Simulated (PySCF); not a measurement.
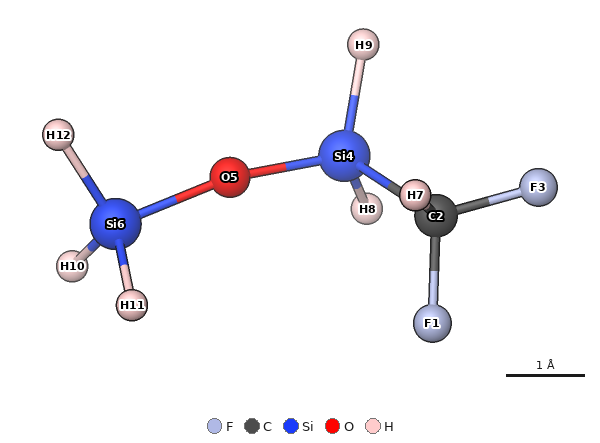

Fig. 1: The structure as given in the input (ball-and-stick view, seen at a tilt; atoms are numbered from 1 in the order of the input). Bond lengths as drawn: C–F 1.38 to 1.39 Å, C–H 1.10 Å, C–Si 1.96 Å, H–Si 1.45 to 1.47 Å and O–Si 1.58 to 1.63 Å.

**Geometry relaxation of CH6F2OSi2 (part 1 of 2)**

- system: CH6F2OSi2, SMILES FC(F)[SiH2]O[SiH3]
- method: PBE0-D3(BJ)/def2-SVP geometry optimisation, gas phase (PySCF 2.14.0)

**Output**
```
step   0  E = -894.67145886  max force = 0.048489
step   1  E = -894.68059194  max force = 0.008790
step   2  E = -894.68089090  max force = 0.001464
step   3  E = -894.68098851  max force = 0.001473
step   4  E = -894.68104362  max force = 0.002082
step   5  E = -894.68111276  max force = 0.001752
step   6  E = -894.68123104  max force = 0.001798
step   7  E = -894.68137879  max force = 0.001835
step   8  E = -894.68145120  max force = 0.001063
step   9  E = -894.68149075  max force = 0.000884
step  10  E = -894.68154227  max force = 0.000573
step  11  E = -894.68161438  max force = 0.001171
step  12  E = -894.68164243  max force = 0.000825
step  13  E = -894.68166993  max force = 0.001180
step  14  E = -894.68168255  max force = 0.000904
step  15  E = -894.68171351  max force = 0.000953
step  16  E = -894.68172344  max force = 0.000942
step  17  E = -894.68173218  max force = 0.000738
step  18  E = -894.68177302  max force = 0.000619
step  19  E = -894.68184576  max force = 0.000780
step  20  E = -894.68191797  max force = 0.001166
step  21  E = -894.68196658  max force = 0.001225
step  22  E = -894.68197458  max force = 0.000364
optimisation converged
```

**Trajectory as extended XYZ (Å, eV, eV/Å), 23 frames, from step=0 to step=22**
```
12
Properties=species:S:1:pos:R:3:forces:R:3 step=0 energy=-24345.25043
F    -1.5419   -1.3945    1.2740   -0.0414   0.5758  -0.6148
C    -1.8260   -0.6803    0.1202   -0.4432   0.0529   0.9089
F    -3.1736   -0.3887    0.1497    0.7716   0.0348  -0.0242
Si   -0.7192    0.9392    0.0366   -2.4934  -0.8371   0.4128
O     0.7485    0.4478   -0.2592    1.3806  -0.3474  -0.3997
Si    2.2778   -0.1144   -0.2211   -0.1394  -0.1122   0.1820
H    -1.6651   -1.3844   -0.7077    0.0700  -0.0242  -0.2984
H    -0.8172    1.5991    1.3320   -0.1273   0.4235   0.5031
H    -1.2020    1.7137   -1.0932   -0.3258   0.5531  -0.4501
H     2.9881    0.6485    0.8094    0.4847   0.1386   0.2907
H     2.1909   -1.5430    0.1145    0.2635  -0.4278   0.0554
H     2.7793    0.1288   -1.5643    0.6001  -0.0300  -0.5657
12
Properties=species:S:1:pos:R:3:forces:R:3 step=1 energy=-24345.49895
F    -1.6190   -1.3490    1.2765   -0.0205   0.0448  -0.0281
C    -1.8976   -0.6597    0.1340    0.1582   0.0131   0.0866
F    -3.2035   -0.2815    0.1756    0.0464   0.0447   0.0119
Si   -0.7727    0.9050    0.0360   -0.1146  -0.4520  -0.0670
O     0.7633    0.4091   -0.2753    0.0333   0.0147  -0.0080
Si    2.3283   -0.1309   -0.2303   -0.2384   0.0663   0.0096
H    -1.7713   -1.3675   -0.7077   -0.0325   0.0508  -0.0467
H    -0.8686    1.5930    1.3469   -0.0100   0.1208   0.0475
H    -1.2787    1.7231   -1.0942    0.0124   0.1414  -0.0213
H     3.0860    0.6240    0.8043    0.0645   0.0236   0.0443
H     2.3382   -1.5827    0.0957    0.0317  -0.0691   0.0141
H     2.9348    0.0892   -1.5703    0.0694   0.0009  -0.0429
12
Properties=species:S:1:pos:R:3:forces:R:3 step=2 energy=-24345.50709
F    -1.6189   -1.3489    1.2716   -0.0076   0.0039  -0.0533
C    -1.9008   -0.6571    0.1327    0.0749  -0.0364   0.0594
F    -3.1993   -0.2586    0.1907   -0.0257   0.0296   0.0044
Si   -0.7762    0.8916    0.0276   -0.0088  -0.0753  -0.0099
O     0.7597    0.3981   -0.2831    0.0566  -0.0281  -0.0373
Si    2.3245   -0.1358   -0.2265   -0.0709   0.0262   0.0259
H    -1.7936   -1.3577   -0.7176   -0.0324   0.0017  -0.0016
H    -0.8623    1.5932    1.3380   -0.0211   0.0458  -0.0172
H    -1.2714    1.7330   -1.0966    0.0135   0.0406   0.0226
H     3.0788    0.6209    0.8154    0.0064  -0.0062   0.0007
H     2.3463   -1.5915    0.0993    0.0038  -0.0019   0.0007
H     2.9528    0.0850   -1.5604    0.0112   0.0001   0.0056
12
Properties=species:S:1:pos:R:3:forces:R:3 step=3 energy=-24345.50974
F    -1.6209   -1.3563    1.2566    0.0052   0.0007  -0.0153
C    -1.9083   -0.6522    0.1286    0.0150  -0.0516   0.0051
F    -3.1996   -0.2320    0.2087   -0.0270   0.0211   0.0083
Si   -0.7726    0.8844    0.0172    0.0319   0.0758   0.0283
O     0.7620    0.3870   -0.2933   -0.0013  -0.0320  -0.0504
Si    2.3249   -0.1436   -0.2187    0.0391  -0.0035   0.0303
H    -1.8283   -1.3485   -0.7280   -0.0180   0.0051  -0.0048
H    -0.8528    1.5978    1.3237   -0.0205  -0.0012  -0.0216
H    -1.2583    1.7447   -1.0985    0.0051  -0.0168   0.0126
H     3.0697    0.6140    0.8309   -0.0114  -0.0107  -0.0051
H     2.3498   -1.5999    0.1077   -0.0077   0.0113  -0.0010
H     2.9738    0.0768   -1.5438   -0.0105   0.0017   0.0136
12
Properties=species:S:1:pos:R:3:forces:R:3 step=4 energy=-24345.51124
F    -1.6205   -1.3612    1.2364    0.0092  -0.0110   0.0064
C    -1.9162   -0.6436    0.1205   -0.0130  -0.0071  -0.0225
F    -3.1989   -0.2000    0.2278   -0.0156  -0.0002   0.0066
Si   -0.7655    0.8818    0.0048    0.0366   0.1071   0.0455
O     0.7661    0.3742   -0.3059   -0.0493  -0.0193  -0.0544
Si    2.3269   -0.1557   -0.2062    0.0809  -0.0165   0.0296
H    -1.8657   -1.3327   -0.7441   -0.0101   0.0031   0.0001
H    -0.8436    1.6015    1.3081   -0.0085  -0.0225  -0.0086
H    -1.2446    1.7537   -1.1042    0.0038  -0.0368  -0.0117
H     3.0566    0.6023    0.8535   -0.0124  -0.0085  -0.0009
H     2.3479   -1.6118    0.1212   -0.0091   0.0088   0.0002
H     2.9970    0.0637   -1.5208   -0.0125   0.0029   0.0098
12
Properties=species:S:1:pos:R:3:forces:R:3 step=5 energy=-24345.51312
F    -1.6185   -1.3667    1.1993    0.0164  -0.0198   0.0308
C    -1.9288   -0.6246    0.1048   -0.0483   0.0431  -0.0375
F    -3.1973   -0.1494    0.2578    0.0064  -0.0181   0.0070
Si   -0.7521    0.8820   -0.0165    0.0202   0.0901   0.0512
O     0.7724    0.3530   -0.3285   -0.0736  -0.0054  -0.0559
Si    2.3296   -0.1781   -0.1827    0.0785  -0.0201   0.0255
H    -1.9249   -1.3004   -0.7713    0.0071   0.0028  -0.0036
H    -0.8253    1.6058    1.2845    0.0095  -0.0317   0.0077
H    -1.2208    1.7644   -1.1206    0.0048  -0.0429  -0.0343
H     3.0302    0.5806    0.8957   -0.0082  -0.0042   0.0043
H     2.3394   -1.6333    0.1469   -0.0059   0.0022   0.0015
H     3.0354    0.0391   -1.4783   -0.0070   0.0041   0.0034
12
Properties=species:S:1:pos:R:3:forces:R:3 step=6 energy=-24345.51634
F    -1.6091   -1.3727    1.1371    0.0186  -0.0282   0.0358
C    -1.9471   -0.5887    0.0808   -0.0785   0.0925  -0.0221
F    -3.1890   -0.0716    0.3133    0.0470  -0.0445  -0.0007
Si   -0.7293    0.8857   -0.0518   -0.0154   0.0462   0.0475
O     0.7798    0.3174   -0.3712   -0.0518   0.0041  -0.0577
Si    2.3287   -0.2168   -0.1455    0.0345  -0.0167   0.0185
H    -2.0157   -1.2377   -0.8124    0.0181   0.0013  -0.0043
H    -0.7847    1.6102    1.2490    0.0258  -0.0246   0.0204
H    -1.1823    1.7778   -1.1537    0.0035  -0.0325  -0.0440
H     2.9764    0.5437    0.9637   -0.0020   0.0017   0.0080
H     2.3173   -1.6703    0.1884   -0.0013  -0.0059   0.0021
H     3.0943   -0.0047   -1.4066    0.0016   0.0066  -0.0035
12
Properties=species:S:1:pos:R:3:forces:R:3 step=7 energy=-24345.52036
F    -1.5811   -1.3837    1.0543    0.0119  -0.0129   0.0103
C    -1.9609   -0.5423    0.0571   -0.0810   0.0944   0.0182
F    -3.1635    0.0083    0.3975    0.0524  -0.0582  -0.0272
Si   -0.7010    0.8950   -0.0950   -0.0548  -0.0087   0.0428
O     0.7844    0.2765   -0.4343    0.0147   0.0125  -0.0586
Si    2.3158   -0.2638   -0.1052   -0.0213  -0.0206   0.0132
H    -2.1169   -1.1494   -0.8542    0.0237   0.0007  -0.0067
H    -0.7188    1.6145    1.2091    0.0317  -0.0038   0.0223
H    -1.1421    1.7942   -1.1956    0.0026  -0.0110  -0.0261
H     2.8929    0.5004    1.0397    0.0042   0.0066   0.0100
H     2.2734   -1.7147    0.2358    0.0058  -0.0089   0.0047
H     3.1572   -0.0626   -1.3180    0.0102   0.0098  -0.0028
12
Properties=species:S:1:pos:R:3:forces:R:3 step=8 energy=-24345.52233
F    -1.5599   -1.3907    1.0060    0.0002   0.0116   0.0067
C    -1.9628   -0.5189    0.0438   -0.0547   0.0508   0.0161
F    -3.1489    0.0314    0.4337    0.0242  -0.0357  -0.0173
Si   -0.6874    0.9036   -0.1146   -0.0525  -0.0342   0.0347
O     0.7846    0.2603   -0.4702    0.0473   0.0081  -0.0521
Si    2.3020   -0.2864   -0.0832   -0.0398  -0.0195   0.0086
H    -2.1520   -1.1012   -0.8772    0.0268  -0.0008  -0.0146
H    -0.6768    1.6170    1.1935    0.0214   0.0062   0.0077
H    -1.1254    1.8043   -1.2154    0.0022   0.0076  -0.0030
H     2.8396    0.4811    1.0792    0.0054   0.0035   0.0076
H     2.2412   -1.7356    0.2624    0.0074  -0.0051   0.0040
H     3.1854   -0.0927   -1.2669    0.0122   0.0074   0.0017
12
Properties=species:S:1:pos:R:3:forces:R:3 step=9 energy=-24345.52341
F    -1.5386   -1.3914    0.9433   -0.0079   0.0213   0.0142
C    -1.9643   -0.4852    0.0225   -0.0056  -0.0080   0.0032
F    -3.1329    0.0569    0.4647   -0.0077   0.0052  -0.0089
Si   -0.6673    0.9161   -0.1386   -0.0254  -0.0398   0.0045
O     0.7861    0.2395   -0.5192    0.0455   0.0007  -0.0256
Si    2.2782   -0.3193   -0.0509   -0.0311  -0.0148  -0.0011
H    -2.1825   -1.0357   -0.9118    0.0164  -0.0066  -0.0079
H    -0.6149    1.6200    1.1745    0.0038   0.0128  -0.0114
H    -1.0979    1.8226   -1.2378   -0.0003   0.0298   0.0245
H     2.7601    0.4514    1.1347    0.0016  -0.0034   0.0009
H     2.1915   -1.7665    0.2985    0.0023  -0.0003   0.0006
H     3.2219   -0.1361   -1.1890    0.0085   0.0029   0.0070
12
Properties=species:S:1:pos:R:3:forces:R:3 step=10 energy=-24345.52481
F    -1.5407   -1.3782    0.9608   -0.0065   0.0103   0.0035
C    -1.9612   -0.4859    0.0236    0.0217  -0.0258  -0.0081
F    -3.1430    0.0445    0.4400   -0.0246   0.0189  -0.0082
Si   -0.6703    0.9207   -0.1336    0.0125  -0.0266  -0.0032
O     0.7843    0.2464   -0.5184    0.0186  -0.0007  -0.0224
Si    2.2741   -0.3210   -0.0538   -0.0167   0.0028   0.0076
H    -2.1538   -1.0470   -0.9105    0.0069  -0.0102   0.0059
H    -0.6130    1.6234    1.1801   -0.0057   0.0116  -0.0115
H    -1.1009    1.8293   -1.2314   -0.0039   0.0255   0.0295
H     2.7596    0.4448    1.1339    0.0006  -0.0077   0.0015
H     2.1847   -1.7691    0.2912   -0.0032   0.0021  -0.0021
H     3.2196   -0.1357   -1.1907    0.0002  -0.0001   0.0075
12
Properties=species:S:1:pos:R:3:forces:R:3 step=11 energy=-24345.52677
F    -1.5436   -1.3446    1.0007   -0.0068  -0.0031  -0.0023
C    -1.9471   -0.4904    0.0201    0.0602  -0.0511  -0.0251
F    -3.1625    0.0096    0.3643   -0.0354   0.0361   0.0118
Si   -0.6762    0.9348   -0.1239    0.0525  -0.0032  -0.0138
O     0.7811    0.2678   -0.5182   -0.0336   0.0220  -0.0199
Si    2.2614   -0.3234   -0.0557    0.0243   0.0107   0.0284
H    -2.0726   -1.0815   -0.9072   -0.0098  -0.0099   0.0127
H    -0.6156    1.6335    1.1920   -0.0162  -0.0004  -0.0085
H    -1.1104    1.8533   -1.2123   -0.0066   0.0071   0.0223
H     2.7530    0.4225    1.1425   -0.0067  -0.0100  -0.0004
H     2.1552   -1.7743    0.2730   -0.0087   0.0038  -0.0073
H     3.2167   -0.1350   -1.1841   -0.0131  -0.0021   0.0020
12
Properties=species:S:1:pos:R:3:forces:R:3 step=12 energy=-24345.52754
F    -1.5336   -1.3405    0.9846   -0.0052   0.0009  -0.0095
C    -1.9423   -0.4808    0.0107    0.0424  -0.0330  -0.0128
F    -3.1523    0.0237    0.3688   -0.0277   0.0246   0.0012
Si   -0.6667    0.9401   -0.1361    0.0265  -0.0086  -0.0100
O     0.7841    0.2638   -0.5387   -0.0252   0.0396  -0.0163
Si    2.2508   -0.3353   -0.0432    0.0279  -0.0109   0.0243
H    -2.0790   -1.0679   -0.9176   -0.0102  -0.0089   0.0147
H    -0.5987    1.6344    1.1816   -0.0079  -0.0022  -0.0009
H    -1.1010    1.8673   -1.2167   -0.0038   0.0008   0.0130
H     2.7186    0.4046    1.1681   -0.0060  -0.0050   0.0000
H     2.1281   -1.7861    0.2796   -0.0037   0.0015  -0.0051
H     3.2313   -0.1509   -1.1499   -0.0071   0.0013   0.0015
12
Properties=species:S:1:pos:R:3:forces:R:3 step=13 energy=-24345.52829
F    -1.5195   -1.3236    0.9746    0.0022  -0.0006  -0.0045
C    -1.9268   -0.4724   -0.0076   -0.0058   0.0051   0.0064
F    -3.1396    0.0336    0.3435    0.0006   0.0020  -0.0044
Si   -0.6536    0.9513   -0.1540   -0.0232  -0.0137   0.0046
O     0.7914    0.2712   -0.5710    0.0059   0.0607  -0.0081
Si    2.2314   -0.3500   -0.0224    0.0168  -0.0383   0.0080
H    -2.0606   -1.0686   -0.9301   -0.0053   0.0008   0.0015
H    -0.5798    1.6344    1.1690    0.0046  -0.0106   0.0104
H    -1.0926    1.8966   -1.2159    0.0006  -0.0145  -0.0150
H     2.6573    0.3697    1.2156   -0.0031   0.0034   0.0025
H     2.0765   -1.8026    0.2781    0.0034  -0.0008  -0.0021
H     3.2553   -0.1672   -1.0886    0.0032   0.0066   0.0007
```

Timing: the PBE0-D3(BJ)/def2-SVP geometry optimisation behind this (12 atoms in its input) needed 2.1 min on one thread of Arm Neoverse V1, with a peak memory of 0.52 GiB. The host was shared, so the time is rough.
